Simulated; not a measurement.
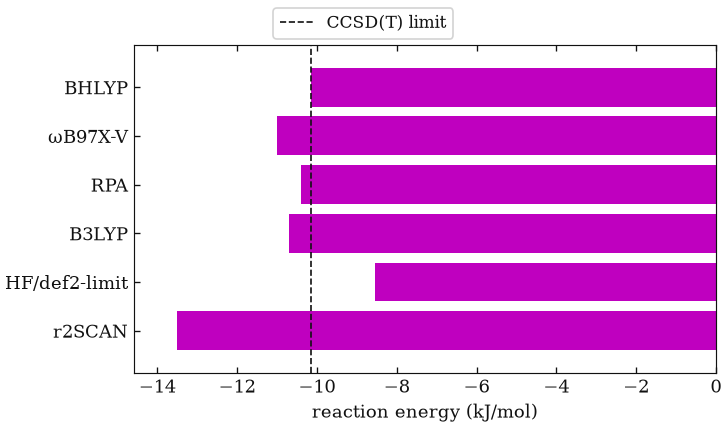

Electronic reaction energy of SiSbH₄F (F[SiH2][SbH2]) + CH₄SeSi (C1[SiH2][Se]1) → SiSbH₅ ([SiH3][SbH2]) + CH₃FSeSi (F[SiH]1C[Se]1) (SMILES in brackets) at several levels (functionals in def2-TZVPP unless a basis is named), isolated molecules at PBE0-D4 triple-zeta geometries, minima by their frequencies, no zero-point or thermal terms. The line is frozen-core CCSD(T) at the basis limit (MP2 extrapolated from triple and quadruple zeta, plus CCSD(T) less MP2 in a smaller set). RPA holds a correlation term that converges slowly with the basis, so part of the distance to the limit is basis error. No dispersion term is added to BHLYP, B3LYP and r2SCAN. Core potentials past Kr.

> What do zero-point energy and temperature add?

Zero-point change −1.1 kJ/mol; at 298.15 K and 1 bar the CCSD(T) limit plus thermal terms gives an enthalpy of reaction of −10.8 and a free energy of −10.4 kJ/mol (harmonic PBE0-D4 modes, ideal gas).

> Give the values.

```csv
level,kJ/mol,less CCSD(T) limit
BHLYP,−10.1,0.0
ωB97X-V,−11.0,−0.8
RPA,−10.4,−0.3
B3LYP,−10.7,−0.6
HF/def2-limit,−8.5,1.6
r2SCAN,−13.5,−3.4
CCSD(T) limit,−10.2,0.0
```

Caveats: no scalar relativity up to krypton; outer-core shells are correlated without core-valence functions, which makes the correlated values less sure; spin-orbit coupling is left out, and with Sb it can shift these values.
